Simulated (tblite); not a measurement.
# C₅H₁₂O: molecular dynamics

System: C₅H₁₂O (neopentyl alcohol), SMILES CC(C)(C)CO.
Method: GFN2-xTB Langevin dynamics, gas phase (tblite 0.8.0).

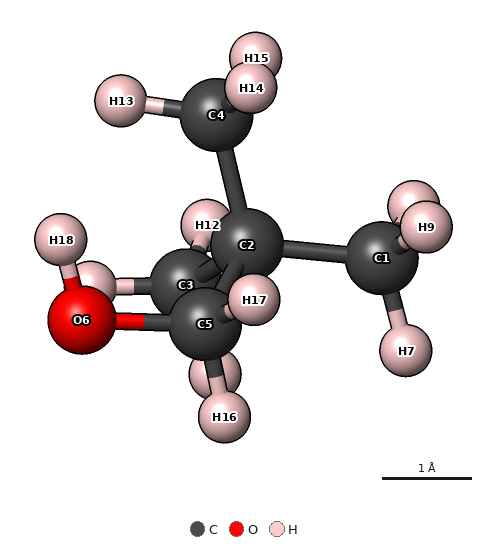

Fig. 1: The starting structure (ball-and-stick view, seen at a tilt; atoms are numbered from 1 in the order of the input).

The input:
```
{"job": {"dt": 1.5, "steps": 5000, "equilibration": 400, "friction": 0.005, "h_mass": 4.0, "temperature": 300, "xc": "GFN2-xTB", "basis": "xTB", "kind": "md"}, "charge": 0, "multiplicity": 1}
C     -0.852093     1.432290    -0.102397
C     -0.140063     0.084091     0.018564
C     -1.128120    -1.055936    -0.232441
C      0.457950    -0.051167     1.423002
C      0.979490     0.027632    -1.040944
O      1.718652    -1.168163    -1.035553
H     -1.248833     1.567834    -1.105952
H     -1.677770     1.486753     0.603272
H     -0.165538     2.249942     0.107347
H     -1.644060    -0.909615    -1.178438
H     -0.599650    -2.005413    -0.277129
H     -1.868710    -1.103482     0.562544
H      0.867494    -1.047513     1.580324
H      1.246276     0.683532     1.580420
H     -0.312577     0.111935     2.173054
H      0.540002     0.089104    -2.039490
H      1.648977     0.891158    -0.907216
H      2.143534    -1.257713    -0.175595
```

The first line tells a small driver script what to run in tblite; the rest is the geometry in Å.

Run on 1 CPU thread, shared host.

Launch command:
```bash
OMP_NUM_THREADS=1 python <driver script> task.json out
```

What the program printed:
```
t/fs     T/K   E - E0/eV
     0.0    391.5    -0.0000
   337.5    292.9     0.5704
   675.0    180.6     0.8318
  1012.5    272.9     0.5419
  1350.0    257.3     0.6755
  1687.5    342.7     0.5557
  2025.0    286.6     0.6147
  2362.5    359.8     0.7881
  2700.0    250.8     0.8041
  3037.5    384.3     0.6505
  3375.0    252.6     0.7515
  3712.5    292.4     0.9129
  4050.0    239.4     0.6013
  4387.5    181.7     0.6301
  4725.0    214.5     0.6184
  5062.5    367.9     0.6099
  5400.0    270.5     0.6262
  5737.5    398.7     0.6375
  6075.0    304.3     0.7326
  6412.5    388.7     0.6688
  6750.0    425.5     0.7050
  7087.5    214.6     0.5345
  7425.0    306.5     0.5244
  7762.5    355.9     0.6513
  8100.0    440.6     0.6483
```

Trajectory as extended XYZ (Å, eV, eV/Å), 6 of the 25 frames kept, from step=0 to step=5400:
```
18
Properties=species:S:1:pos:R:3:forces:R:3 step=0 time_fs=0.0 energy=-568.51487 temperature=391.5
C    -0.8521    1.4323   -0.1024    0.0000  -0.0010   0.0000
C    -0.1401    0.0841    0.0186   -0.0010  -0.0010  -0.0020
C    -1.1281   -1.0559   -0.2324   -0.0020  -0.0010   0.0000
C     0.4580   -0.0512    1.4230   -0.0020   0.0030  -0.0020
C     0.9795    0.0276   -1.0409    0.0010   0.0010   0.0000
O     1.7187   -1.1682   -1.0356   -0.0010   0.0000  -0.0010
H    -1.2488    1.5678   -1.1060    0.0010  -0.0010   0.0020
H    -1.6778    1.4868    0.6033    0.0020   0.0010   0.0000
H    -0.1655    2.2499    0.1073   -0.0030   0.0000   0.0020
H    -1.6441   -0.9096   -1.1784    0.0020   0.0010   0.0000
H    -0.5996   -2.0054   -0.2771   -0.0010   0.0010   0.0010
H    -1.8687   -1.1035    0.5625    0.0000   0.0010   0.0010
H     0.8675   -1.0475    1.5803    0.0010   0.0000   0.0030
H     1.2463    0.6835    1.5804   -0.0010   0.0000  -0.0010
H    -0.3126    0.1119    2.1731    0.0020  -0.0020   0.0000
H     0.5400    0.0891   -2.0395    0.0020   0.0000   0.0000
H     1.6490    0.8912   -0.9072    0.0010   0.0000   0.0010
H     2.1435   -1.2577   -0.1756    0.0000   0.0000   0.0000
18
Properties=species:S:1:pos:R:3:forces:R:3 step=1125 time_fs=1687.5 energy=-567.95913 temperature=342.7
C    -0.1460    3.5898    0.0929    0.1470  -0.4840  -0.1370
C     0.2349    2.1054   -0.1696    0.7620   0.6070   0.8680
C    -1.0154    1.4163   -0.6299   -1.5460  -0.3700  -1.2010
C     0.8082    1.5017    1.0913   -0.0320  -0.1230   1.4230
C     1.3903    2.0837   -1.1915   -0.0690   0.7420  -0.5920
O     1.7289    0.8358   -1.6833   -1.6160  -1.7110   0.1710
H    -0.6780    3.9292   -0.7911    0.3150   0.3970  -0.1730
H    -0.8903    3.6892    0.9069    0.8850  -0.0820  -0.1200
H     0.7974    4.1465    0.2539   -0.9280  -0.0150   0.0850
H    -1.8869    1.9240   -0.2010    0.1520  -0.0140  -0.0250
H    -1.0924    1.5555   -1.7178   -0.1490   0.0270   0.0650
H    -1.2501    0.3512   -0.4672    0.9680   0.2470   0.3120
H     1.1324    0.4714    0.9474    0.2650   0.1240  -0.2700
H     1.6823    2.1337    1.3919   -0.8420  -0.7370   0.1530
H     0.0430    1.4116    1.9091    0.7090   0.5370  -0.5920
H     1.1598    2.7042   -2.0536   -0.6330   0.4990  -0.4510
H     2.3210    2.5168   -0.8382    0.1130   0.0320   0.7010
H     0.8437    0.3605   -1.7095    1.5010   0.3270  -0.2150
18
Properties=species:S:1:pos:R:3:forces:R:3 step=2250 time_fs=3375.0 energy=-567.76339 temperature=252.6
C    -0.9257    3.1640   -3.0847    0.6370  -0.3040  -0.1560
C    -0.4798    1.8454   -2.5213   -0.2870  -1.7630   2.8490
C    -1.6757    1.2098   -1.6689    2.6380  -1.7000  -1.1370
C     0.7234    1.9077   -1.5083    0.1090   1.9140  -2.5820
C     0.0534    0.9146   -3.6002    0.1970  -0.1790  -1.4940
O     0.5524   -0.3098   -3.0936    0.9610   0.9870  -1.1020
H    -1.9038    3.0881   -3.5564    0.2730  -0.0080  -0.2500
H    -1.0119    3.8209   -2.2479    0.0170   0.8440   0.2390
H    -0.1279    3.4556   -3.7790   -0.5950   0.4900   0.0760
H    -1.9072    1.6299   -0.7469    0.2940   1.3440   1.4860
H    -2.5449    1.2915   -2.2244   -1.6650  -0.4570  -1.2620
H    -1.3988    0.1461   -1.3989   -0.5540   0.9080  -0.5850
H     1.0811    0.9514   -1.2344    0.0950  -0.8040   0.1750
H     1.5050    2.4026   -2.1584   -0.2910  -0.3280   1.2240
H     0.4993    2.4973   -0.6506   -0.0810   0.4330   0.4770
H    -0.7216    0.7106   -4.3851    0.2450   0.0640   0.4370
H     0.9143    1.4231   -4.1677   -0.9550  -0.6920   0.9030
H    -0.1555   -0.7131   -2.6378   -1.0400  -0.7480   0.7000
18
Properties=species:S:1:pos:R:3:forces:R:3 step=3150 time_fs=4725.0 energy=-567.89645 temperature=214.5
C    -3.1895    2.7989   -3.2920   -1.1800  -0.4640  -0.2450
C    -2.2630    2.3398   -2.1985    0.4140  -0.2850  -0.2710
C    -2.9055    2.4816   -0.8132   -2.4500   0.7700  -2.0130
C    -0.9683    3.1356   -2.2386    0.2600   1.5990   2.1460
C    -1.8821    0.8706   -2.5435   -1.7680  -0.5760  -0.1490
O    -1.0185    0.1626   -1.7237    0.7110  -0.4280  -1.0490
H    -4.1031    2.1546   -3.3764    0.6230   0.6050   0.3000
H    -3.4956    3.8394   -3.1819    0.0960  -0.1800  -0.0090
H    -2.6479    2.6468   -4.2000    0.1310   0.2950  -0.8290
H    -3.2311    3.5316   -0.6387    0.4770  -0.6790  -0.0740
H    -3.8257    1.8704   -0.7284    0.3990   0.1960  -0.2370
H    -2.2539    2.1530   -0.1101    1.8410  -0.6220   2.2840
H    -0.3714    2.7108   -1.4341    0.7190  -0.4490  -0.3940
H    -0.4166    3.2210   -3.1646   -0.2620  -0.3380  -0.0500
H    -1.0770    4.1747   -1.7952   -0.4030  -0.7120  -0.9730
H    -2.8720    0.3129   -2.6994    0.7500   0.2870   0.5510
H    -1.3900    0.7573   -3.4920    0.1980   0.5860  -0.7470
H    -1.1458    0.3354   -0.8214   -0.5580   0.3940   1.7580
18
Properties=species:S:1:pos:R:3:forces:R:3 step=4275 time_fs=6412.5 energy=-567.84610 temperature=388.7
C    -0.0639    1.2573   -3.5992    1.5190   0.8480  -0.1280
C    -0.5893    0.2839   -2.5699   -0.8850   0.9380  -0.9570
C    -2.0256    0.7332   -2.3815   -0.5470   0.2930   0.5360
C     0.2816    0.3673   -1.3551    1.2720   0.0270  -0.8500
C    -0.5865   -1.0606   -3.1993    0.2750  -1.5460  -2.5750
O    -0.6898   -2.1321   -2.3293   -0.5560  -0.1730   1.1550
H    -0.6927    1.2993   -4.4818    0.3740  -0.2540  -0.2370
H    -0.0046    2.2902   -3.2134   -0.2100  -0.3690   0.0100
H     0.9924    0.9746   -3.7876   -0.6510   0.1890  -0.5530
H    -1.9597    1.7698   -2.1030   -0.2840   0.5230   0.5410
H    -2.4860    0.7637   -3.3760   -0.3780  -0.5000   0.5200
H    -2.6191    0.2007   -1.6057    0.3610   0.1540  -0.8010
H    -0.2384   -0.0230   -0.5184   -0.0850  -0.0800   1.0100
H     1.1643   -0.2728   -1.6079   -0.4170   0.6730   0.6960
H     0.5816    1.4275   -1.2577   -0.0410  -0.7700   0.5390
H    -1.3998   -1.1060   -4.0171    0.5510  -0.0300   1.0410
H     0.3444   -1.2950   -3.7966   -0.4000   0.5090   0.5530
H    -1.0823   -1.7853   -1.5033    0.1020  -0.4300  -0.5010
18
Properties=species:S:1:pos:R:3:forces:R:3 step=5400 time_fs=8100.0 energy=-567.86660 temperature=440.6
C     1.9370    1.1530   -0.5436   -2.4650   0.2730  -0.1220
C     0.7389    0.2831   -0.0432    2.0490   0.0310   0.9590
C    -0.3572    1.1672    0.5482    0.0560   0.7350   0.8430
C     1.2308   -0.7797    1.0475   -0.3950   1.9150  -0.1880
C     0.2788   -0.4161   -1.2931   -0.8880   1.0160  -1.2030
O    -0.4477   -1.5555   -1.0684   -1.5880  -1.3480   0.2640
H     1.5802    1.6333   -1.4735    0.5890  -0.2240   0.3540
H     2.1767    1.9084    0.1494    0.2380   0.9160   0.8800
H     2.7657    0.5447   -0.6734    1.4420  -0.9760  -0.6050
H    -0.1799    1.5754    1.5736    0.3830  -0.7110  -0.5940
H    -0.5194    2.0784   -0.0277    0.0380  -0.2520  -0.4070
H    -1.2843    0.6266    0.6055   -0.4050  -0.2720  -0.0940
H     0.3197   -1.1500    1.4953   -0.0330  -0.1870   0.4490
H     1.8005   -1.6183    0.6645    0.1950   0.2730  -0.2040
H     1.8126   -0.2062    1.8140   -0.4460  -0.7270  -0.6450
H    -0.3958    0.3723   -1.8503    0.9000  -1.5400   0.5700
H     1.0900   -0.7235   -1.9790    0.2070   0.5680   0.2190
H    -0.1783   -2.0372   -0.2634    0.1220   0.5120  -0.4760
```

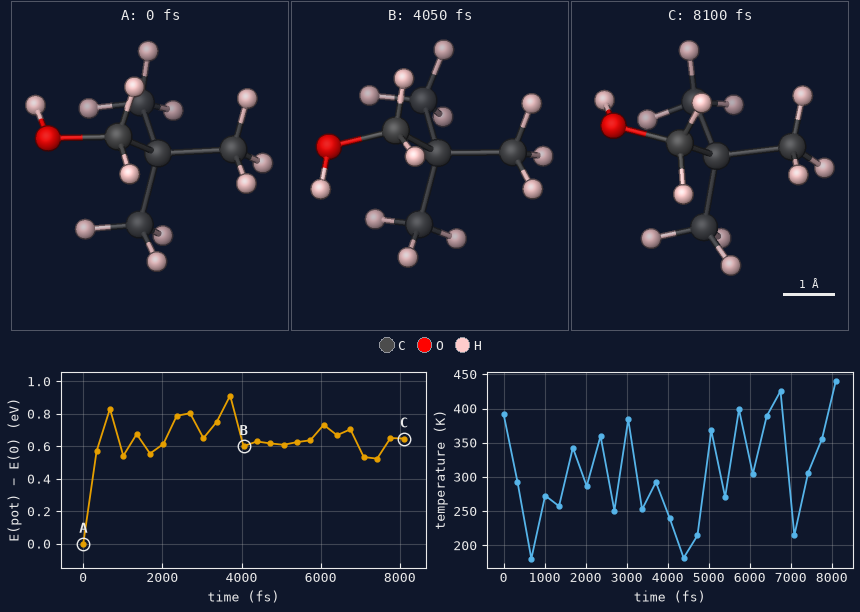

Fig. 2: Frames of the molecular dynamics (ball-and-stick, seen at a tilt) above the curves, on which the letters mark them. The trajectory kept here has 25 frames over 8100 fs. The temperature starts at 392 K, ranges from 181 to 441 K and averages 316 K over the second half. The potential energy ends 0.648 eV above its first value. After an unweighted best fit of the last frame on the first, the root-mean-square displacement is 0.78 Å, and H11 has moved furthest (1.87 Å).

Key numbers:

| quantity | value |
| --- | --- |
| outcome | finished |
| mean temperature over the second half | 316 K |
| trajectory | 25 frames kept, 8100 fs |
| wall time | 26 s |
| peak memory | 0.52 GiB |

Hardware: one thread of Arm Neoverse V1. The machine was shared with other jobs.
